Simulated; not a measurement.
# Infrared lines of SnSe₂

A single layer of SnSe₂ with a hexagonal cell, 3.1 Å from its lowest to its highest nuclei; a = 3.762 Å in the plane. The modes were computed with LDA by linear response. Each line is drawn with a width of 12 cm⁻¹, chosen for the plot; the lines are those of transverse modes.

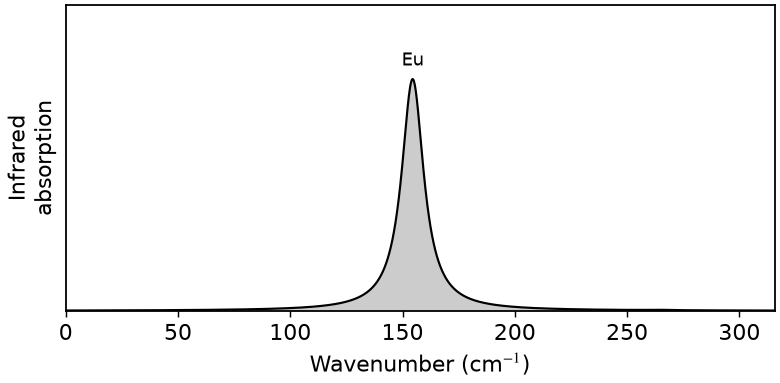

Of the 9 modes at the zone centre three are acoustic. The other 6 lie at four frequencies. Only the Eu mode at 154.5 cm⁻¹ shows in the infrared spectrum. Away from the zone centre this structure has imaginary frequencies with LDA, so it isn't stable at this level.

| frequency (cm⁻¹) | modes | symmetry | infrared (strongest = 100) |
| --- | --- | --- | --- |
| 113.6 | 2 | Eg | 0 |
| 154.5 | 2 | Eu | 100 |
| 190.0 | 1 | A1g | 0 |
| 264.0 | 1 | A2u | 0.2 |

Run time: 9.4 min on 4 threads of Arm Neoverse V1, shared host (DFPT phonons, LDA, SnSe2, 3 atoms, k-mesh 9×9×1, cutoff 1170.1 eV).
